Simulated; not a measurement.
## Nudged elastic band of CH5AlO (part 1 of 2)

- system: CH5AlO
- method: RHF/def2-SVPD

The run did not end well. One setting was made poor on purpose. It belongs to a series of runs on one base structure; here: band between the two ends.

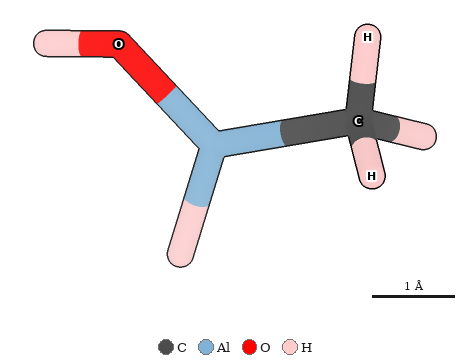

Fig. 1: The starting structure (stick view, seen at a tilt). Sticks mark near contacts. Bond lengths as drawn: Al–C 1.96 Å, Al–H 1.58 Å, Al–O 1.71 Å, C–H 1.09 to 1.10 Å and H–O 0.94 Å.

### Outcome

```json
{"quantity": "outcome", "value": "not converged"}
{"quantity": "highest image above the start (band not converged)", "value": "4.020 eV"}
{"quantity": "highest image above the end", "value": "1.800 eV"}
{"quantity": "hardware", "value": "2 threads of Arm Neoverse V1, 24 GiB of memory available, shared host"}
{"quantity": "wall time", "value": "4.5 min (CPU time 8.5 min)"}
{"quantity": "peak memory", "value": "0.19 GiB"}
```

### Diagnosis

The run did not converge: “NEB band did not converge after 60 iterations: max|band force component| = 4.43e-1 eV/Å (threshold 5.0e-2); raise `neb.max_iterations` in a new run, which can start from the last band evaluated (`neb.initial_path`, with `crystal.atoms` and `neb.final_atoms` set to its first and last images), add images, or start from endpoints closer to local minima …” Its last values aren't those of a finished run. A deliberately poor setting: step length.

### Input file
```yaml
crystal:
  periodic: [false, false, false]
  atoms:
    - { symbol: C, position_ang: [-0.777613, 0.990803, -0.075752] }
    - { symbol: Al, position_ang: [0.578026, -0.407727, -0.263713] }
    - { symbol: O, position_ang: [0.591774, -1.673806, 0.881703] }
    - { symbol: H, position_ang: [-0.314722, 1.950818, 0.177831] }
    - { symbol: H, position_ang: [-1.502187, 0.757532, 0.707985] }
    - { symbol: H, position_ang: [-1.327935, 1.150137, -1.008469] }
    - { symbol: H, position_ang: [1.668333, -0.417889, -1.410904] }
    - { symbol: H, position_ang: [1.176523, -2.407066, 0.935519] }
basis:
  gaussian: { orbitals: def2-SVPD }
hamiltonian:
  xc: hf
neb:
  order_check: false
  images: 5
  f_tol: 0.05
  max_iterations: 60
  max_displacement: 0.02
  optimiser: fire
  final_atoms:
    - { symbol: C, position_ang: [-0.82933743, 0.91135059, -0.08829811] }
    - { symbol: Al, position_ang: [0.17438152, 0.00382186, -1.5936041] }
    - { symbol: O, position_ang: [1.12632368, -1.22613866, 0.06088251] }
    - { symbol: H, position_ang: [-0.14875781, 1.41679961, 0.61186006] }
    - { symbol: H, position_ang: [-1.4276172, 0.2013306, 0.50044262] }
    - { symbol: H, position_ang: [-1.52213774, 1.67456473, -0.45851374] }
    - { symbol: H, position_ang: [1.77627609, -1.89752528, -0.0743188] }
    - { symbol: H, position_ang: [0.94306789, -1.14140146, 0.98574956] }
  initial_path:
    images:
      - { positions_ang: [[-0.777613, 0.990803, -0.075752], [0.578026, -0.407727, -0.263713], [0.591774, -1.673806, 0.881703], [-0.314722, 1.950818, 0.177831], [-1.502187, 0.757532, 0.707985], [-1.327935, 1.150137, -1.008469], [1.668333, -0.417889, -1.410904], [1.176523, -2.407066, 0.935519]] }
      - { positions_ang: [[-0.76713181, 0.99949749, -0.06750702], [0.63499926, -0.31489443, -0.3301107], [0.64845887, -1.72814227, 0.64831716], [-0.33466034, 1.95970851, 0.28214845], [-1.50972537, 0.67318394, 0.65462826], [-1.31382072, 1.22660791, -1.00910966], [1.52501525, -0.69223341, -1.21849977], [1.20906386, -2.18092575, 0.98433328]] }
      - { positions_ang: [[-0.75665061, 1.00819199, -0.05926204], [0.69197251, -0.22206185, -0.39650839], [0.70514375, -1.78247854, 0.41493131], [-0.35459869, 1.96859902, 0.3864659], [-1.51726374, 0.58883588, 0.60127153], [-1.29970645, 1.30307881, -1.00975032], [1.38169751, -0.96657781, -1.02609555], [1.24160472, -1.9547855, 1.03314755]] }
      - { positions_ang: [[-0.74616942, 1.01688648, -0.05101706], [0.74894577, -0.12922928, -0.46290609], [0.76182862, -1.83681481, 0.18154547], [-0.37453703, 1.97748953, 0.49078335], [-1.52480211, 0.50448781, 0.54791479], [-1.28559217, 1.37954972, -1.01039098], [1.23837976, -1.24092222, -0.83369132], [1.27414558, -1.72864524, 1.08196183]] }
      - { positions_ang: [[-0.77389209, 0.98170785, -0.06344407], [0.55742435, -0.0848789, -0.83980542], [0.88332698, -1.63325609, 0.14132448], [-0.29927729, 1.79059289, 0.53114225], [-1.49240714, 0.40343541, 0.53209074], [-1.3644407, 1.47788806, -0.8264319], [1.41767854, -1.45978991, -0.58056715], [1.16378635, -1.53289732, 1.04989107]] }
      - { positions_ang: [[-0.80161476, 0.94652922, -0.07587109], [0.36590293, -0.04052852, -1.21670476], [1.00482533, -1.42969737, 0.10110349], [-0.22401755, 1.60369625, 0.57150115], [-1.46001217, 0.30238301, 0.51626668], [-1.44328922, 1.57622639, -0.64247282], [1.59697731, -1.67865759, -0.32744297], [1.05342712, -1.33714939, 1.01782031]] }
      - { positions_ang: [[-0.82933743, 0.91135059, -0.08829811], [0.17438152, 0.00382186, -1.5936041], [1.12632368, -1.22613866, 0.06088251], [-0.14875781, 1.41679961, 0.61186006], [-1.4276172, 0.2013306, 0.50044262], [-1.52213774, 1.67456473, -0.45851374], [1.77627609, -1.89752528, -0.0743188], [0.94306789, -1.14140146, 0.98574956]] }
```

Launched with:
```bash
dft run input.yaml --threads 2 --pin off --max-ram 3072MiB --backend cpu --events-out ev --progress --plain --runs-dir out
```

### Log
```
Engine: dft, aarch64-unknown-linux-gnu
Functional definition: HF
  exchange = exact_x
  correlation = 0
1095 factors; integrals over basis functions are off by at most 2.9e-4 eV
mean field evaluation 1: about -9723.2613 eV, gradient 4.2e1 eV
mean field evaluation 2: about -9723.2614 eV, gradient 4.2e1 eV
mean field evaluation 4: about -9726.9753 eV, gradient 3.2e0 eV
mean field evaluation 8: about -9727.0112 eV, gradient 1.6e-3 eV
mean field -9727.01122239 eV, -357.4610692179 hartree, gradient 1.8e-5 eV, S^2 0.000000; 0 other end points of the search recorded, 0 dependent functions left out
the calculation of the forces begins
reference -9727.01122239 eV, -357.4610692179 hartree; 16, 16 occupied and 91, 91 virtual orbitals, 1095 factors
1095 factors; integrals over basis functions are off by at most 9.1e-4 eV
mean field evaluation 16: about -9724.7913 eV, gradient 2.5e-1 eV
mean field -9724.79180779 eV, -357.3795072355 hartree, gradient 2.4e-5 eV, S^2 0.000000; 0 other end points of the search recorded, 0 dependent functions left out
[... from here on the field's lines of each further geometry are left out, up to the last ...]
NEB iter   1: max|band force component| = 1.645e1 eV/Å  barrier→ = 6.3333 eV  barrier← = 4.1139 eV  Δτ_max = 0.0200 Å  (207 SCF iters)
NEB iter   2: max|band force component| = 1.123e1 eV/Å  barrier→ = 6.1108 eV  barrier← = 3.8914 eV  Δτ_max = 0.0200 Å  (118 SCF iters)
NEB iter   3: max|band force component| = 7.172e0 eV/Å  barrier→ = 5.8279 eV  barrier← = 3.6085 eV  Δτ_max = 0.0200 Å  (117 SCF iters)
NEB iter   4: max|band force component| = 4.808e0 eV/Å  barrier→ = 5.5346 eV  barrier← = 3.3152 eV  Δτ_max = 0.0200 Å  (118 SCF iters)
NEB iter   5: max|band force component| = 4.167e0 eV/Å  barrier→ = 5.2757 eV  barrier← = 3.0563 eV  Δτ_max = 0.0200 Å  (120 SCF iters)
NEB iter   6: max|band force component| = 3.796e0 eV/Å  barrier→ = 5.0535 eV  barrier← = 2.8341 eV  Δτ_max = 0.0200 Å  (120 SCF iters)
NEB iter   7: max|band force component| = 3.466e0 eV/Å  barrier→ = 4.8694 eV  barrier← = 2.6500 eV  Δτ_max = 0.0200 Å  (119 SCF iters)
NEB iter   8: max|band force component| = 3.181e0 eV/Å  barrier→ = 4.7203 eV  barrier← = 2.5008 eV  Δτ_max = 0.0200 Å  (117 SCF iters)
NEB iter   9: max|band force component| = 2.936e0 eV/Å  barrier→ = 4.5953 eV  barrier← = 2.3759 eV  Δτ_max = 0.0200 Å  (117 SCF iters)
NEB iter  10: max|band force component| = 2.726e0 eV/Å  barrier→ = 4.4855 eV  barrier← = 2.2661 eV  Δτ_max = 0.0200 Å  (117 SCF iters)
NEB iter  11: max|band force component| = 2.545e0 eV/Å  barrier→ = 4.3844 eV  barrier← = 2.1649 eV  Δτ_max = 0.0200 Å  (114 SCF iters)
NEB iter  12: max|band force component| = 2.388e0 eV/Å  barrier→ = 4.2876 eV  barrier← = 2.0682 eV  Δτ_max = 0.0200 Å  (116 SCF iters)
NEB iter  13: max|band force component| = 2.249e0 eV/Å  barrier→ = 4.1925 eV  barrier← = 1.9731 eV  Δτ_max = 0.0200 Å  (116 SCF iters)
NEB iter  14: max|band force component| = 2.120e0 eV/Å  barrier→ = 4.0979 eV  barrier← = 1.8785 eV  Δτ_max = 0.0200 Å  (114 SCF iters)
NEB iter  15: max|band force component| = 1.995e0 eV/Å  barrier→ = 4.0040 eV  barrier← = 1.7845 eV  Δτ_max = 0.0200 Å  (115 SCF iters)
NEB iter  16: max|band force component| = 1.868e0 eV/Å  barrier→ = 3.9116 eV  barrier← = 1.6922 eV  Δτ_max = 0.0200 Å  (115 SCF iters)
NEB iter  17: max|band force component| = 1.733e0 eV/Å  barrier→ = 3.8227 eV  barrier← = 1.6032 eV  Δτ_max = 0.0200 Å  (114 SCF iters)
NEB iter  18: max|band force component| = 1.588e0 eV/Å  barrier→ = 3.7397 eV  barrier← = 1.5203 eV  Δτ_max = 0.0200 Å  (115 SCF iters)
NEB iter  19: max|band force component| = 1.438e0 eV/Å  barrier→ = 3.6663 eV  barrier← = 1.4469 eV  Δτ_max = 0.0200 Å  (114 SCF iters)
NEB iter  20: max|band force component| = 1.280e0 eV/Å  barrier→ = 3.6026 eV  barrier← = 1.3831 eV  Δτ_max = 0.0200 Å  (114 SCF iters)
NEB iter  21: max|band force component| = 1.118e0 eV/Å  barrier→ = 3.5486 eV  barrier← = 1.3292 eV  Δτ_max = 0.0183 Å  (113 SCF iters)
NEB iter  22: max|band force component| = 9.692e-1 eV/Å  barrier→ = 3.5083 eV  barrier← = 1.2889 eV  Δτ_max = 0.0200 Å  (113 SCF iters)
NEB iter  23: max|band force component| = 8.084e-1 eV/Å  barrier→ = 3.4712 eV  barrier← = 1.2518 eV  Δτ_max = 0.0135 Å  (115 SCF iters)
NEB iter  24: max|band force component| = 7.004e-1 eV/Å  barrier→ = 3.4561 eV  barrier← = 1.2366 eV  Δτ_max = 0.0200 Å  (115 SCF iters)
NEB iter  25: max|band force component| = 5.667e-1 eV/Å  barrier→ = 3.4400 eV  barrier← = 1.2206 eV  Δτ_max = 0.0115 Å  (114 SCF iters)
NEB iter  26: max|band force component| = 5.196e-1 eV/Å  barrier→ = 3.4382 eV  barrier← = 1.2188 eV  Δτ_max = 0.0200 Å  (115 SCF iters)
NEB iter  27: max|band force component| = 2.681e0 eV/Å  barrier→ = 3.4388 eV  barrier← = 1.2194 eV  CI = image 3  Δτ_max = 0.0200 Å  (114 SCF iters)
NEB iter  28: max|band force component| = 2.575e0 eV/Å  barrier→ = 3.5519 eV  barrier← = 1.3325 eV  CI = image 3  Δτ_max = 0.0200 Å  (116 SCF iters)
NEB iter  29: max|band force component| = 2.431e0 eV/Å  barrier→ = 3.6593 eV  barrier← = 1.4399 eV  CI = image 3  Δτ_max = 0.0200 Å  (116 SCF iters)
NEB iter  30: max|band force component| = 2.253e0 eV/Å  barrier→ = 3.7600 eV  barrier← = 1.5406 eV  CI = image 3  Δτ_max = 0.0200 Å  (116 SCF iters)
NEB iter  31: max|band force component| = 2.040e0 eV/Å  barrier→ = 3.8525 eV  barrier← = 1.6331 eV  CI = image 3  Δτ_max = 0.0200 Å  (117 SCF iters)
NEB iter  32: max|band force component| = 1.790e0 eV/Å  barrier→ = 3.9353 eV  barrier← = 1.7159 eV  CI = image 3  Δτ_max = 0.0200 Å  (116 SCF iters)
NEB iter  33: max|band force component| = 1.502e0 eV/Å  barrier→ = 4.0063 eV  barrier← = 1.7868 eV  CI = image 3  Δτ_max = 0.0200 Å  (116 SCF iters)
NEB iter  34: max|band force component| = 1.173e0 eV/Å  barrier→ = 4.0628 eV  barrier← = 1.8434 eV  CI = image 3  Δτ_max = 0.0200 Å  (116 SCF iters)
NEB iter  35: max|band force component| = 7.992e-1 eV/Å  barrier→ = 4.1010 eV  barrier← = 1.8816 eV  CI = image 3  Δτ_max = 0.0141 Å  (116 SCF iters)
NEB iter  36: max|band force component| = 7.650e-1 eV/Å  barrier→ = 4.1128 eV  barrier← = 1.8934 eV  CI = image 3  Δτ_max = 0.0200 Å  (115 SCF iters)
NEB iter  37: max|band force component| = 7.389e-1 eV/Å  barrier→ = 4.1088 eV  barrier← = 1.8894 eV  CI = image 3  Δτ_max = 0.0123 Å  (113 SCF iters)
NEB iter  38: max|band force component| = 6.723e-1 eV/Å  barrier→ = 4.0986 eV  barrier← = 1.8792 eV  CI = image 3  Δτ_max = 0.0200 Å  (113 SCF iters)
NEB iter  39: max|band force component| = 5.607e-1 eV/Å  barrier→ = 4.0842 eV  barrier← = 1.8648 eV  CI = image 3  Δτ_max = 0.0090 Å  (114 SCF iters)
NEB iter  40: max|band force component| = 5.125e-1 eV/Å  barrier→ = 4.0793 eV  barrier← = 1.8599 eV  CI = image 3  Δτ_max = 0.0172 Å  (116 SCF iters)
NEB iter  41: max|band force component| = 3.985e-1 eV/Å  barrier→ = 4.0720 eV  barrier← = 1.8526 eV  CI = image 3  Δτ_max = 0.0200 Å  (115 SCF iters)
NEB iter  42: max|band force component| = 2.495e-1 eV/Å  barrier→ = 4.0658 eV  barrier← = 1.8464 eV  CI = image 3  Δτ_max = 0.0041 Å  (115 SCF iters)
NEB iter  43: max|band force component| = 2.368e-1 eV/Å  barrier→ = 4.0638 eV  barrier← = 1.8444 eV  CI = image 3  Δτ_max = 0.0082 Å  (116 SCF iters)
NEB iter  44: max|band force component| = 2.214e-1 eV/Å  barrier→ = 4.0602 eV  barrier← = 1.8407 eV  CI = image 3  Δτ_max = 0.0120 Å  (114 SCF iters)
NEB iter  45: max|band force component| = 1.969e-1 eV/Å  barrier→ = 4.0553 eV  barrier← = 1.8359 eV  CI = image 3  Δτ_max = 0.0154 Å  (115 SCF iters)
NEB iter  46: max|band force component| = 1.773e-1 eV/Å  barrier→ = 4.0499 eV  barrier← = 1.8305 eV  CI = image 3  Δτ_max = 0.0182 Å  (115 SCF iters)
NEB iter  47: max|band force component| = 1.536e-1 eV/Å  barrier→ = 4.0443 eV  barrier← = 1.8249 eV  CI = image 3  Δτ_max = 0.0200 Å  (114 SCF iters)
NEB iter  48: max|band force component| = 1.302e-1 eV/Å  barrier→ = 4.0384 eV  barrier← = 1.8190 eV  CI = image 3  Δτ_max = 0.0026 Å  (116 SCF iters)
NEB iter  49: max|band force component| = 1.229e-1 eV/Å  barrier→ = 4.0376 eV  barrier← = 1.8182 eV  CI = image 3  Δτ_max = 0.0050 Å  (116 SCF iters)
NEB iter  50: max|band force component| = 1.152e-1 eV/Å  barrier→ = 4.0363 eV  barrier← = 1.8168 eV  CI = image 3  Δτ_max = 0.0073 Å  (116 SCF iters)
NEB iter  51: max|band force component| = 1.021e-1 eV/Å  barrier→ = 4.0347 eV  barrier← = 1.8153 eV  CI = image 3  Δτ_max = 0.0094 Å  (114 SCF iters)
NEB iter  52: max|band force component| = 9.342e-2 eV/Å  barrier→ = 4.0328 eV  barrier← = 1.8133 eV  CI = image 3  Δτ_max = 0.0111 Å  (111 SCF iters)
NEB iter  53: max|band force component| = 8.799e-2 eV/Å  barrier→ = 4.0303 eV  barrier← = 1.8109 eV  CI = image 3  Δτ_max = 0.0124 Å  (115 SCF iters)
NEB iter  54: max|band force component| = 8.726e-2 eV/Å  barrier→ = 4.0276 eV  barrier← = 1.8082 eV  CI = image 3  Δτ_max = 0.0150 Å  (115 SCF iters)
NEB iter  55: max|band force component| = 9.005e-2 eV/Å  barrier→ = 4.0251 eV  barrier← = 1.8056 eV  CI = image 3  Δτ_max = 0.0176 Å  (116 SCF iters)
NEB iter  56: max|band force component| = 8.449e-2 eV/Å  barrier→ = 4.0229 eV  barrier← = 1.8035 eV  CI = image 3  Δτ_max = 0.0200 Å  (115 SCF iters)
NEB iter  57: max|band force component| = 2.209e-1 eV/Å  barrier→ = 4.0197 eV  barrier← = 1.8002 eV  CI = image 3  Δτ_max = 0.0057 Å  (114 SCF iters)
NEB iter  58: max|band force component| = 5.768e-1 eV/Å  barrier→ = 4.0198 eV  barrier← = 1.8004 eV  CI = image 3  Δτ_max = 0.0038 Å  (116 SCF iters)
```
